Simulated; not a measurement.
# Run report: Al₄Sb₃N, geometry relaxation (part 1 of 3)

- system: Al₄Sb₃N (Cm, 8 atoms in the cell)
- method: DFT, r2SCAN, plane waves, PAW, no spin polarisation

The structure was built on a prototype by a generator; it need not be a known phase. The geometry comes from this level: PBE.

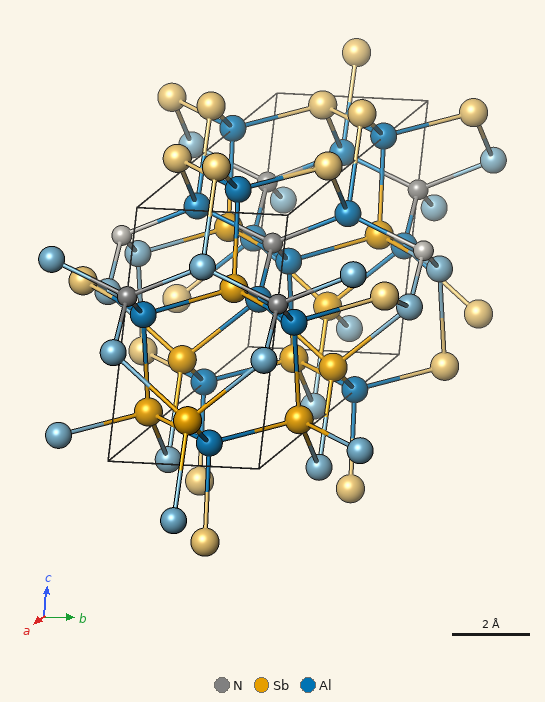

The structure as given in the input (ball-and-stick view of the cell 2 times as large as that of the calculation, set on its symmetry axes, seen slightly off an axis; neighbours outside the cell are drawn fainter). An atom can appear more than once, as a periodic image. Near neighbours in the periodic cell (some may lie outside the picture): N has 4 Al at 1.92 to 2.23 Å; Sb has 4 Al at 2.59 to 2.81 Å; Al has 1 N at 1.92 to 1.93 Å and 3 Sb at 2.65 to 2.81 Å; Al has 4 Sb at 2.59 to 2.60 Å; Al has 2 N at 2.23 Å and 2 Sb at 2.74 to 2.81 Å.

### The input
```yaml
crystal:
  lattice:
    - [7.6000009089, -2.036834389, 0.1098942626]
    - [7.6000009089, 2.036834389, 0.1098942626]
    - [-3.2455901455, 0.0, 6.09609975]
  atoms:
    - { symbol: "N", position: [0.0029549764, 0.0029549764, 0.6539743546] }
    - { symbol: Sb, position: [0.7381109031, 0.7381109031, 0.0651058647] }
    - { symbol: Al, position: [0.1452991304, 0.1452991304, 0.803142807] }
    - { symbol: Al, position: [0.9429057369, 0.9429057369, 0.3395790684] }
    - { symbol: Sb, position: [0.4924195388, 0.4924195388, 0.1630536347] }
    - { symbol: Sb, position: [0.2729053657, 0.2729053657, 0.6167974949] }
    - { symbol: Al, position: [0.6836835541, 0.6836835541, 0.3713240668] }
    - { symbol: Al, position: [0.4717207946, 0.4717207946, 0.737022709] }
kpoints:
  mp_grid: { grid: [6, 6, 4] }
hamiltonian:
  xc: r2scan
scf:
  occupations: { method: fermi_dirac, width: 0.02 }
relax:
  f_tol: 0.005
  cell: {}
```

Launch command:
```bash
dft run input.yaml --threads 4 --pin off --max-ram 6451MiB --backend cpu --events-out ev --progress --plain --runs-dir out
```

### What the program printed
```
Engine: dft, aarch64-unknown-linux-gnu
Pseudopotentials: kind: paw
Pseudopotential: N, paw, valence charge 5, recommended cutoff 500 eV (meta_gga), N.paw
Pseudopotential: Sb, paw, valence charge 15, recommended cutoff 500 eV (meta_gga), Sb.paw
Pseudopotential: Al, paw, valence charge 3, recommended cutoff 500 eV (meta_gga), Al.paw
Functional definition: r2SCAN
  parameter k0 = 0.174
  parameter k1 = 0.065
  parameter a1 = 4.9479
  exchange = r2scan_x(k0 = k0, k1 = k1, a1 = a1)
  correlation = r2scan_c
Crystal: 8 atoms, lattice volume = 190.188 Å³
Basis set: ecut = 500 eV, 4859 PW (Γ), exchange–correlation on 240×240×216 points (64 copies of the dense FFT grid, shifted against one another)
Bands: 39, of which v1, the nominal top of the filled ones, is band 31 counted from 1 (30 counted from 0)
Symmetry: 2 space group operations
Space group: Cm (ITA 8), of the structure as read, at distance tolerance 5.8e-5 Å
k-points: 47 of 144 (time reversal used)
Non-local potential: N, projectors of the file, l = 0: 2, l = 1: 2, l = 2: 1
Non-local potential: Sb, projectors of the file, l = 0: 2, l = 1: 2, l = 2: 2, l = 3: 2
Non-local potential: Al, projectors of the file, l = 0: 2, l = 1: 2, l = 2: 1
PAW form: soft (Blöchl's): semilocal exchange-correlation on the pseudo side does not see the compensation charge
PAW frozen core: N, regenerated for the run's functional (the file was generated under x = pbe(κ = 0.804, μ = 0.2195149727645171), c = pbe(β = 0.06672455060314922))
PAW frozen core: Sb, regenerated for the run's functional (the file was generated under x = pbe(κ = 0.804, μ = 0.2195149727645171), c = pbe(β = 0.06672455060314922))
PAW frozen core: Al, regenerated for the run's functional (the file was generated under x = pbe(κ = 0.804, μ = 0.2195149727645171), c = pbe(β = 0.06672455060314922))
PAW one-centre angular grid: N, 302 points (default); XC on 160 Gauss nodes
PAW one-centre angular grid: Sb, 590 points (default); XC on 160 Gauss nodes
PAW one-centre angular grid: Al, 302 points (default); XC on 160 Gauss nodes
Initial density: superposition of atomic densities (neutral atoms: chi_scale 0, normalization atom), corrected by the library's trained network
Initial wavefunctions: pseudopotential atomic-orbital guess
Functional: x = r2scan, c = r2scan; τ floored in thin density (d = 2e-4 eV/Å³)
SCF iter   1: F=—  HF=-22045.094647 eV  |F-HF|=—  |Δ(HF+E_count)|=         —  Δρ=5.31e-3  dr2=7.81e-2  dr2_τ=8.37e-2  ethr=1.77e-3  ⟨swp⟩=7.6  Hψ=8577  notcnv=0  defer=4
preconditioner: auto → Kerker (q_TF=auto, 2.263 Å⁻¹)  [metal: Δε(μ)=0.015 eV  Ē_g=7.758 eV  σ=0.020 eV  W_gap=0.18  n_scr=38 (ndim 8)  ℏωp=14.7 eV  f_vac=0.003  D(μ)=1.35/eV (n_scr^D=6)]
SCF iter   2: F=—  HF=-22045.188328 eV  |F-HF|=—  |Δ(HF+E_count)|=   9.37e-2  Δρ=3.24e-3  dr2=3.35e-2  dr2_τ=1.75e-4  ethr=1.26e-4  ⟨swp⟩=2.6  Hψ=3276  notcnv=0  defer=112
SCF iter   3: F=—  HF=-22045.185220 eV  |F-HF|=—  |Δ(HF+E_count)|=   3.11e-3  Δρ=1.44e-3  dr2=6.25e-3  dr2_τ=4.26e-4  ethr=5.41e-5  ⟨swp⟩=2.8  Hψ=2853  notcnv=0  defer=112
SCF iter   4: F=—  HF=-22045.184324 eV  |F-HF|=—  |Δ(HF+E_count)|=   8.95e-4  Δρ=4.68e-4  dr2=7.08e-4  dr2_τ=4.06e-5  ethr=1.01e-5  ⟨swp⟩=2.0  Hψ=2730  notcnv=0  defer=112
SCF iter   5: F=—  HF=-22045.184392 eV  |F-HF|=—  |Δ(HF+E_count)|=   6.83e-5  Δρ=2.29e-4  dr2=2.82e-4  dr2_τ=1.00e-5  ethr=1.14e-6  ⟨swp⟩=2.0  Hψ=2435  notcnv=0  defer=112
SCF iter   6: F=—  HF=-22045.184397 eV  |F-HF|=—  |Δ(HF+E_count)|=   4.63e-6  Δρ=1.09e-4  dr2=4.02e-5  dr2_τ=1.91e-6  ethr=4.55e-7  ⟨swp⟩=2.0  Hψ=2397  notcnv=0  defer=112
SCF iter   7: F=—  HF=-22045.184359 eV  |F-HF|=—  |Δ(HF+E_count)|=   3.81e-5  Δρ=2.61e-5  dr2=3.44e-6  dr2_τ=6.99e-8  ethr=6.48e-8  ⟨swp⟩=2.0  Hψ=2486  notcnv=0  defer=112
SCF iter   8: F=—  HF=-22045.184359 eV  |F-HF|=—  |Δ(HF+E_count)|=   2.33e-7  Δρ=9.02e-6  dr2=3.79e-7  dr2_τ=3.97e-9  ethr=5.55e-9  ⟨swp⟩=2.0  Hψ=2301  notcnv=0  defer=112
SCF iter   9: F=-22045.184359 eV  HF=-22045.184359 eV  |F-HF|=2.25e-8  |Δ(HF+E_count)|=   2.57e-8  Δρ=3.30e-6  dr2=5.16e-8  dr2_τ=1.33e-9  ethr=1.61e-10  ⟨swp⟩=5.0  Hψ=6301  notcnv=0
SCF 1 converged in 9 iterations: F = -22045.184359 eV  dr2 = 5.16e-8
  greatest PAW one-centre occupation: 0.993 electrons in one spin orbital (limit 2), on the Sb atom at site 4 (counted from 0), in its partial waves of l = 2
relax step   1: F+E_penalty+E_count = -22045.18435926 eV  Δ(F+E_penalty+E_count) = +0.000e0 eV  max|allowed force component| = 2.126e-1 eV/Å  Δτ_max = 0.0000 Å  P = -1.478 GPa  Ω = 190.188 Å³  (9 SCF iters, dr2 threshold 1.00e-7 eV, accepted)
Crystal: 8 atoms, lattice volume = 183.793 Å³
Basis set: ecut = 500 eV, 4663 PW (Γ), exchange–correlation on 240×240×216 points (64 copies of the dense FFT grid, shifted against one another)
Initial density: handed on by an earlier stage of this run
Initial wavefunctions: those handed on with the density
iter 1 solved again at ethr=5.25e-5 eV; its pass at ethr=3.10e-3 eV (dr2=3.25e-2 eV) is discarded
SCF iter   1: F=—  HF=-22045.169464 eV  |F-HF|=—  |Δ(HF+E_count)|=         —  Δρ=2.77e-3  dr2=3.17e-2  dr2_τ=4.06e-2  ethr=5.25e-5  ⟨swp⟩=3.2  Hψ=10005  notcnv=0
preconditioner: auto → Kerker (q_TF=auto, 2.276 Å⁻¹)  [metal: Δε(μ)=0.023 eV  Ē_g=7.930 eV  σ=0.020 eV  W_gap=0.26  n_scr=38 (ndim 8)  ℏωp=15.0 eV  f_vac=0.002  D(μ)=1.33/eV (n_scr^D=6)]
SCF iter   2: F=—  HF=-22045.205735 eV  |F-HF|=—  |Δ(HF+E_count)|=   3.63e-2  Δρ=1.87e-3  dr2=1.58e-2  dr2_τ=6.72e-5  ethr=5.11e-5  ⟨swp⟩=3.1  Hψ=3137  notcnv=0
SCF iter   3: F=—  HF=-22045.204193 eV  |F-HF|=—  |Δ(HF+E_count)|=   1.54e-3  Δρ=5.31e-4  dr2=1.32e-3  dr2_τ=1.19e-4  ethr=2.55e-5  ⟨swp⟩=3.0  Hψ=2866  notcnv=0
SCF iter   4: F=—  HF=-22045.204074 eV  |F-HF|=—  |Δ(HF+E_count)|=   1.19e-4  Δρ=3.22e-4  dr2=2.02e-4  dr2_τ=1.05e-5  ethr=2.13e-6  ⟨swp⟩=2.7  Hψ=2946  notcnv=0
SCF iter   5: F=—  HF=-22045.204098 eV  |F-HF|=—  |Δ(HF+E_count)|=   2.48e-5  Δρ=1.55e-4  dr2=8.73e-5  dr2_τ=6.37e-6  ethr=3.25e-7  ⟨swp⟩=2.0  Hψ=2578  notcnv=0
SCF iter   6: F=—  HF=-22045.204097 eV  |F-HF|=—  |Δ(HF+E_count)|=   1.85e-6  Δρ=5.62e-5  dr2=1.11e-5  dr2_τ=4.39e-7  ethr=1.41e-7  ⟨swp⟩=2.0  Hψ=2497  notcnv=0
SCF iter   7: F=—  HF=-22045.204097 eV  |F-HF|=—  |Δ(HF+E_count)|=   4.31e-8  Δρ=1.94e-5  dr2=1.80e-6  dr2_τ=2.08e-8  ethr=1.78e-8  ⟨swp⟩=2.0  Hψ=2569  notcnv=0
SCF iter   8: F=-22045.204096 eV  HF=-22045.204097 eV  |F-HF|=6.45e-8  |Δ(HF+E_count)|=   2.42e-8  Δρ=6.23e-6  dr2=2.17e-7  dr2_τ=1.57e-9  ethr=1.29e-9  ⟨swp⟩=4.9  Hψ=5806  notcnv=0
SCF 2 converged in 8 iterations: F = -22045.204096 eV  dr2 = 2.17e-7
relax step   2: F+E_penalty+E_count = -22045.20409647 eV  Δ(F+E_penalty+E_count) = -1.974e-2 eV  max|allowed force component| = 1.332e-1 eV/Å  Δτ_max = 0.0590 Å  P = +1.223 GPa  Ω = 183.793 Å³  energy of the carried Pulay correction = +4.327e-4 eV  (8 SCF iters, dr2 threshold 8.00e-7 eV, accepted)
Crystal: 8 atoms, lattice volume = 186.840 Å³
Basis set: ecut = 500 eV, 4757 PW (Γ), exchange–correlation on 240×240×216 points (64 copies of the dense FFT grid, shifted against one another)
iter 1 solved again at ethr=8.12e-6 eV; its pass at ethr=3.10e-3 eV (dr2=5.03e-3 eV) is discarded
SCF iter   1: F=—  HF=-22045.199262 eV  |F-HF|=—  |Δ(HF+E_count)|=         —  Δρ=1.51e-3  dr2=4.89e-3  dr2_τ=2.26e-2  ethr=8.12e-6  ⟨swp⟩=3.1  Hψ=10055  notcnv=0
preconditioner: auto → Resta (q_TF=auto, 2.270 Å⁻¹)  ε∞=4.6  [insulator: Δε(μ)=0.047 eV  Ē_g=7.823 eV  σ=0.020 eV  W_gap=0.52  n_scr=38 (ndim 8)  ℏωp=14.9 eV  f_vac=0.006  D(μ)=1.34/eV (n_scr^D=6)  ε∞_Penn≈4.6]
SCF iter   2: F=—  HF=-22045.218740 eV  |F-HF|=—  |Δ(HF+E_count)|=   1.95e-2  Δρ=9.57e-4  dr2=1.61e-3  dr2_τ=3.19e-5  ethr=7.89e-6  ⟨swp⟩=2.3  Hψ=3544  notcnv=0
SCF iter   3: F=—  HF=-22045.218996 eV  |F-HF|=—  |Δ(HF+E_count)|=   2.56e-4  Δρ=3.97e-4  dr2=3.91e-4  dr2_τ=4.08e-5  ethr=2.60e-6  ⟨swp⟩=2.0  Hψ=2463  notcnv=0
SCF iter   4: F=—  HF=-22045.218922 eV  |F-HF|=—  |Δ(HF+E_count)|=   7.39e-5  Δρ=1.61e-4  dr2=5.66e-5  dr2_τ=9.66e-6  ethr=6.30e-7  ⟨swp⟩=2.0  Hψ=2566  notcnv=0
SCF iter   5: F=—  HF=-22045.218915 eV  |F-HF|=—  |Δ(HF+E_count)|=   7.68e-6  Δρ=6.33e-5  dr2=7.25e-6  dr2_τ=2.63e-7  ethr=9.14e-8  ⟨swp⟩=2.0  Hψ=2471  notcnv=0
SCF iter   6: F=-22045.218917 eV  HF=-22045.218916 eV  |F-HF|=1.16e-7  |Δ(HF+E_count)|=   1.79e-6  Δρ=1.21e-5  dr2=4.13e-7  dr2_τ=1.55e-8  ethr=1.29e-9  ⟨swp⟩=3.3  Hψ=7418  notcnv=0
SCF 3 converged in 6 iterations: F = -22045.218917 eV  dr2 = 4.13e-7
relax step   3: F+E_penalty+E_count = -22045.21891661 eV  Δ(F+E_penalty+E_count) = -1.482e-2 eV  max|allowed force component| = 8.060e-2 eV/Å  Δτ_max = 0.0266 Å  P = +0.018 GPa  Ω = 186.840 Å³  energy of the carried Pulay correction = +2.247e-4 eV  (6 SCF iters, dr2 threshold 8.00e-7 eV, accepted)
Crystal: 8 atoms, lattice volume = 187.474 Å³
Basis set: ecut = 500 eV, 4787 PW (Γ), exchange–correlation on 240×240×216 points (64 copies of the dense FFT grid, shifted against one another)
iter 1 solved again at ethr=4.73e-6 eV; its pass at ethr=3.10e-3 eV (dr2=2.93e-3 eV) is discarded
SCF iter   1: F=—  HF=-22045.212953 eV  |F-HF|=—  |Δ(HF+E_count)|=         —  Δρ=1.14e-3  dr2=2.91e-3  dr2_τ=1.07e-2  ethr=4.73e-6  ⟨swp⟩=2.4  Hψ=10735  notcnv=0
automatic band count: iteration 1 solves 36 bands in place of 39: the levels show a gap, and the empty bands left out lie too high to hold charge; the band table lists the bands solved (type scf.n_extra_bands for more)
preconditioner: auto → Kerker (q_TF=auto, 2.269 Å⁻¹)  [metal: Δε(μ)=0.021 eV  Ē_g=7.114 eV  σ=0.020 eV  W_gap=0.25  n_scr=38 (ndim 8)  ℏωp=14.9 eV  f_vac=0.005  D(μ)=1.15/eV (n_scr^D=6)]
SCF iter   2: F=—  HF=-22045.220880 eV  |F-HF|=—  |Δ(HF+E_count)|=   7.93e-3  Δρ=6.88e-4  dr2=1.12e-3  dr2_τ=1.56e-5  ethr=4.70e-6  ⟨swp⟩=7.9  Hψ=5869  notcnv=0  defer=114
automatic band count: iteration 2 solves 39 bands in place of 36: the levels no longer show a gap clear of their residuals, so the SCF keeps every band
SCF iter   3: F=—  HF=-22045.220941 eV  |F-HF|=—  |Δ(HF+E_count)|=   6.01e-5  Δρ=1.93e-4  dr2=1.64e-4  dr2_τ=1.06e-5  ethr=1.81e-6  ⟨swp⟩=1.1  Hψ=2245  notcnv=0  defer=114
SCF iter   4: F=—  HF=-22045.220895 eV  |F-HF|=—  |Δ(HF+E_count)|=   4.59e-5  Δρ=8.49e-5  dr2=2.69e-5  dr2_τ=2.80e-7  ethr=2.65e-7  ⟨swp⟩=2.0  Hψ=2254  notcnv=0  defer=114
SCF iter   5: F=—  HF=-22045.220896 eV  |F-HF|=—  |Δ(HF+E_count)|=   1.03e-6  Δρ=5.50e-5  dr2=9.59e-6  dr2_τ=8.95e-7  ethr=4.33e-8  ⟨swp⟩=2.0  Hψ=2472  notcnv=0  defer=114
SCF iter   6: F=—  HF=-22045.220894 eV  |F-HF|=—  |Δ(HF+E_count)|=   1.20e-6  Δρ=1.77e-5  dr2=1.39e-6  dr2_τ=5.67e-8  ethr=1.55e-8  ⟨swp⟩=2.0  Hψ=2453  notcnv=0  defer=114
SCF iter   7: F=-22045.220894 eV  HF=-22045.220894 eV  |F-HF|=5.21e-8  |Δ(HF+E_count)|=   4.39e-9  Δρ=7.87e-6  dr2=2.37e-7  dr2_τ=4.81e-9  ethr=6.55e-10  ⟨swp⟩=5.0  Hψ=6218  notcnv=0
SCF 4 converged in 7 iterations: F = -22045.220894 eV  dr2 = 2.37e-7
relax step   4: F+E_penalty+E_count = -22045.22089440 eV  Δ(F+E_penalty+E_count) = -1.978e-3 eV  max|allowed force component| = 5.649e-2 eV/Å  Δτ_max = 0.0335 Å  P = -0.055 GPa  Ω = 187.474 Å³  energy of the carried Pulay correction = +1.818e-4 eV  (7 SCF iters, dr2 threshold 4.06e-7 eV, accepted)
Crystal: 8 atoms, lattice volume = 187.705 Å³
Basis set: ecut = 500 eV, 4781 PW (Γ), exchange–correlation on 240×240×216 points (64 copies of the dense FFT grid, shifted against one another)
iter 1 solved again at ethr=1.49e-5 eV; its pass at ethr=3.10e-3 eV (dr2=9.26e-3 eV) is discarded
SCF iter   1: F=—  HF=-22045.186254 eV  |F-HF|=—  |Δ(HF+E_count)|=         —  Δρ=2.34e-3  dr2=9.42e-3  dr2_τ=6.08e-2  ethr=1.49e-5  ⟨swp⟩=3.1  Hψ=9886  notcnv=0
preconditioner: auto → Kerker (q_TF=auto, 2.268 Å⁻¹)  [metal: Δε(μ)=0.048 eV  Ē_g=7.824 eV  σ=0.020 eV  W_gap=0.43  n_scr=38 (ndim 8)  ℏωp=14.8 eV  f_vac=0.006  D(μ)=0.88/eV (n_scr^D=0)]
SCF iter   2: F=—  HF=-22045.223374 eV  |F-HF|=—  |Δ(HF+E_count)|=   3.71e-2  Δρ=1.46e-3  dr2=3.71e-3  dr2_τ=7.35e-5  ethr=1.49e-5  ⟨swp⟩=3.6  Hψ=4114  notcnv=0
SCF iter   3: F=—  HF=-22045.223617 eV  |F-HF|=—  |Δ(HF+E_count)|=   2.43e-4  Δρ=4.01e-4  dr2=5.47e-4  dr2_τ=4.00e-5  ethr=5.99e-6  ⟨swp⟩=1.0  Hψ=1834  notcnv=0
SCF iter   4: F=—  HF=-22045.223595 eV  |F-HF|=—  |Δ(HF+E_count)|=   2.15e-5  Δρ=1.75e-4  dr2=7.17e-5  dr2_τ=3.28e-6  ethr=8.82e-7  ⟨swp⟩=2.0  Hψ=2583  notcnv=0
SCF iter   5: F=—  HF=-22045.223562 eV  |F-HF|=—  |Δ(HF+E_count)|=   3.34e-5  Δρ=9.74e-5  dr2=2.93e-5  dr2_τ=1.79e-6  ethr=1.16e-7  ⟨swp⟩=2.0  Hψ=2537  notcnv=0
SCF iter   6: F=—  HF=-22045.223561 eV  |F-HF|=—  |Δ(HF+E_count)|=   4.15e-7  Δρ=2.75e-5  dr2=4.05e-6  dr2_τ=1.21e-7  ethr=4.73e-8  ⟨swp⟩=2.0  Hψ=2583  notcnv=0
SCF iter   7: F=—  HF=-22045.223561 eV  |F-HF|=—  |Δ(HF+E_count)|=   2.73e-7  Δρ=1.08e-5  dr2=6.04e-7  dr2_τ=7.05e-9  ethr=6.52e-9  ⟨swp⟩=2.8  Hψ=2875  notcnv=0
SCF iter   8: F=-22045.223561 eV  HF=-22045.223561 eV  |F-HF|=4.60e-9  |Δ(HF+E_count)|=   3.65e-8  Δρ=5.25e-6  dr2=6.75e-8  dr2_τ=1.29e-9  ethr=3.22e-10  ⟨swp⟩=5.0  Hψ=6103  notcnv=0
SCF 5 converged in 8 iterations: F = -22045.223561 eV  dr2 = 6.75e-8
relax step   5: F+E_penalty+E_count = -22045.22356085 eV  Δ(F+E_penalty+E_count) = -2.666e-3 eV  max|allowed force component| = 5.397e-2 eV/Å  Δτ_max = 0.0404 Å  P = -0.062 GPa  Ω = 187.705 Å³  energy of the carried Pulay correction = +1.662e-4 eV  (8 SCF iters, dr2 threshold 1.99e-7 eV, accepted)
Crystal: 8 atoms, lattice volume = 187.878 Å³
Basis set: ecut = 500 eV, 4803 PW (Γ), exchange–correlation on 240×240×216 points (64 copies of the dense FFT grid, shifted against one another)
iter 1 solved again at ethr=1.16e-5 eV; its pass at ethr=3.10e-3 eV (dr2=7.20e-3 eV) is discarded
```

Run time: the r2SCAN relaxation behind this (8 atoms in its input) took 3.3 min (wall time) on 4 threads of Arm Neoverse V2, with a peak memory of 1.4 GiB. The host was shared with other jobs. The program was a development build.
